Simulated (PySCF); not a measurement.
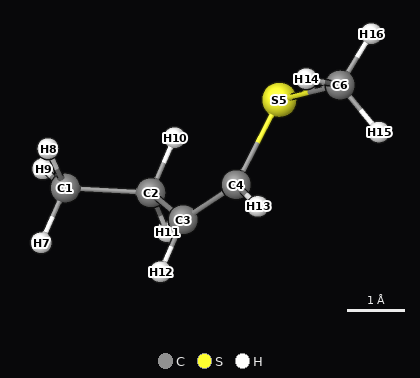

**Figure 1.** The structure (ball-and-stick view, seen at a tilt; atoms are numbered from 1 in the order of the input). Bond lengths as drawn: C–C 1.33 to 1.53 Å, C–H 1.08 to 1.09 Å and C–S 1.76 to 1.82 Å.

Run report: C5H10S, excited-state calculation

The run: excited-state calculation of C5H10S. Method and program: TDDFT KT2/aug-pcSseg-1, vertical, gas phase, core orbitals frozen in the response (PySCF 2.14.0).

The geometry comes from this level: GFN2-xTB. It belongs to a series of runs on one base structure; here: KT2/aug-pcSseg-1; 12 states; conv 1e-11; guess huckel.

**The program's output**
```
final grid: 121512 points
cycle   1  E = -596.1339583563  dE =  2.417e+00  |g| = 4.180e+00  |ddm| = 1.115e+01
cycle   2  E = -562.9790538559  dE =  3.315e+01  |g| = 7.782e+00  |ddm| = 7.424e+02
cycle   3  E = -595.7859548676  dE = -3.281e+01  |g| = 3.147e+00  |ddm| = 7.204e+02
cycle   4  E = -593.5090848668  dE =  2.277e+00  |g| = 4.038e+00  |ddm| = 5.808e+01
cycle   5  E = -601.1628150967  dE = -7.654e+00  |g| = 5.967e-01  |ddm| = 2.234e+01
cycle   6  E = -601.0775565545  dE =  8.526e-02  |g| = 7.881e-01  |ddm| = 4.802e+00
cycle   7  E = -601.2557331132  dE = -1.782e-01  |g| = 1.999e-01  |ddm| = 2.665e+00
cycle   8  E = -601.2652660672  dE = -9.533e-03  |g| = 7.540e-02  |ddm| = 9.597e-01
cycle   9  E = -601.2668926794  dE = -1.627e-03  |g| = 1.624e-02  |ddm| = 2.321e-01
cycle  10  E = -601.2669527918  dE = -6.011e-05  |g| = 7.180e-03  |ddm| = 9.996e-02
cycle  11  E = -601.2669652442  dE = -1.245e-05  |g| = 2.570e-03  |ddm| = 2.662e-02
cycle  12  E = -601.2669669466  dE = -1.702e-06  |g| = 4.604e-04  |ddm| = 7.183e-03
cycle  13  E = -601.2669670034  dE = -5.674e-08  |g| = 1.682e-04  |ddm| = 1.784e-03
cycle  14  E = -601.2669670105  dE = -7.126e-09  |g| = 4.525e-05  |ddm| = 6.437e-04
cycle  15  E = -601.2669670110  dE = -4.851e-10  |g| = 1.227e-05  |ddm| = 1.457e-04
cycle  16  E = -601.2669670110  dE = -3.126e-11  |g| = 4.655e-06  |ddm| = 4.996e-05
cycle  17  E = -601.2669670110  dE = -6.708e-12  |g| = 9.728e-07  |ddm| = 1.961e-05
converged SCF energy = -601.2669670110

Static polarisability (au): isotropic 91.915, principal 68.743 78.818 128.185

Singlet excitations
state   eV       nm        f      main configurations
  1   4.4069    281.3   0.00063   H->L+1 0.92
  2   4.5443    272.8   0.02311   H->L+2 0.64, H->L 0.27
  3   4.8501    255.6   0.05490   H->L+3 0.58, H->L 0.22, H->L+2 0.17
  4   5.0641    244.8   0.06302   H->L+4 0.58, H->L+3 0.21, H->L 0.12
  5   5.2191    237.6   0.05883   H->L+4 0.33, H->L+5 0.29, H->L 0.15
  6   5.2614    235.6   0.04818   H->L+5 0.69, H->L 0.10
  7   5.5134    224.9   0.01527   H->L+6 0.89
  8   5.6708    218.6   0.01254   H->L+7 0.94
  9   5.7471    215.7   0.00215   H->L+8 0.97
 10   5.8753    211.0   0.00118   H->L+9 0.96
 11   6.1313    202.2   0.00429   H->L+10 0.93
 12   6.1844    200.5   0.00247   H->L+11 0.96
```

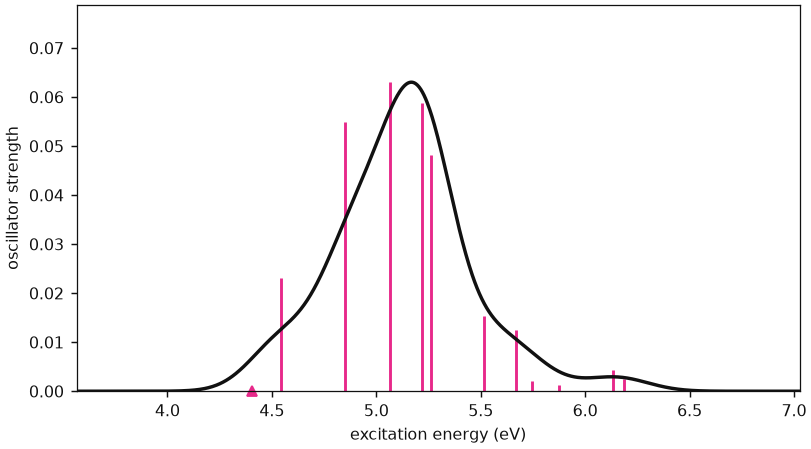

**Figure 2.** Computed excitations as sticks (degenerate states added up, dark ones marked on the axis), with a Gaussian envelope of 0.35 eV full width at half maximum, scaled to the tallest. Of the 12 states the lowest lies at 4.41 eV (f = 0.001); the strongest line is at 5.06 eV, or 245 nm (f = 0.063).

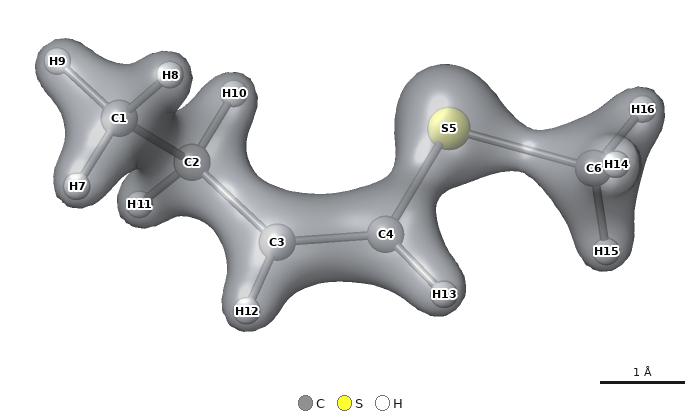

**Figure 3.** Isosurface of the electron density at 1 e/Å³ (grey), seen at a tilt. At this value the surface is in one piece. On the grid the lowest density along these lines, outside the cores, is 2.3 e/Å³ (C–C, 1.33 Å), 1.3 e/Å³ (C–S, 1.76 Å), 1.9 e/Å³ (C–H, 1.08 Å) and 1.7 e/Å³ (C–C, 1.49 Å).

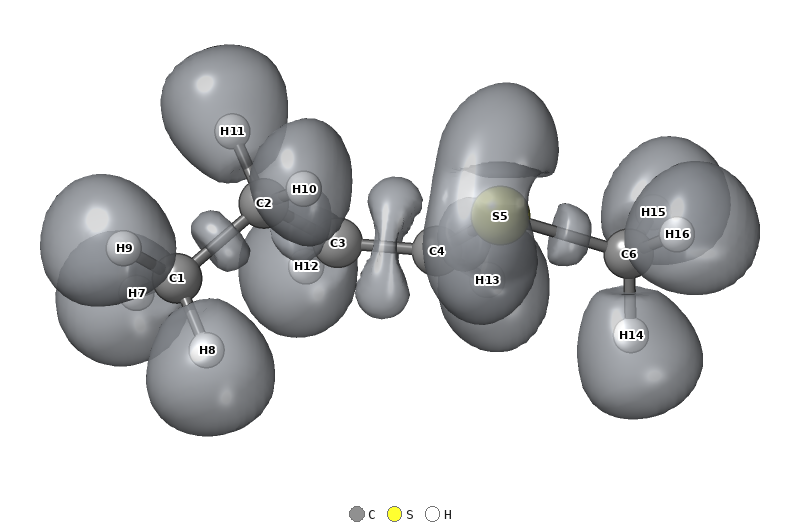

**Figure 4.** Isosurface of the electron localisation function at 0.8 (grey), seen from the side. Core shells and regions of very low density are left out. Values along the shortest contacts: C–C (1.33 Å): the ELF peaks at about 0.95 between the atoms (a double or triple bond).

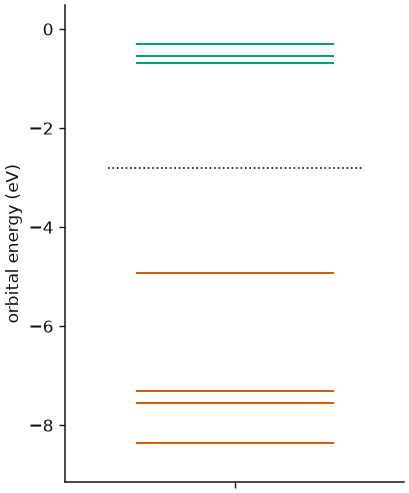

**Figure 5.** Orbital energies near the frontier; the dotted line parts filled from empty levels, and levels within 0.02 eV of each other stand side by side. Highest filled −4.92 eV, lowest empty −0.68 eV, 4.24 eV apart.

This output came from the following input.

**Input**
```
{"job": {"kind": "uv", "xc": "KT2", "basis": "aug-pcSseg-1", "nstates": 12, "ntriplets": 0, "tda": false, "scf": {"conv": 1e-11, "guess": "huckel"}}, "charge": 0, "multiplicity": 1}
C     -2.688269     0.100329     0.744952
C     -1.560942     0.367198    -0.250533
C     -0.561648    -0.742693    -0.254464
C      0.743821    -0.591229    -0.083003
S      1.543715     0.959260     0.163409
C      3.249137     0.374569     0.393572
H     -3.203503    -0.826235     0.499770
H     -2.289015     0.015514     1.752962
H     -3.410648     0.912729     0.726709
H     -1.055870     1.302920    -0.002323
H     -1.986675     0.468643    -1.253773
H     -0.954578    -1.739945    -0.403295
H      1.426931    -1.425765    -0.094488
H      3.301670    -0.265549     1.269833
H      3.574949    -0.157372    -0.496068
H      3.863325     1.256569     0.542813
```

The first line tells a small driver script what to run in PySCF; the rest is the geometry in Å.

Launched with:
```bash
OMP_NUM_THREADS=1 python <driver script> task.json out
```

**Results in brief**

```tsv
quantity	value
outcome	converged
total energy	−601.266967 hartree
HOMO	−4.92 eV
LUMO	−0.68 eV
dipole moment	1.15 D
mean polarisability	91.92 a.u.
lowest excitation	4.41 eV
hardware	1 CPU thread, shared host
wall time	68 s
peak memory	0.75 GiB
```

**Remarks**

Settings chosen away from the usual ones: KT2/aug-pcSseg-1; 12 states; conv 1e-11; guess huckel.

Hardware: one thread of Arm Neoverse V1. The machine was shared with other jobs.
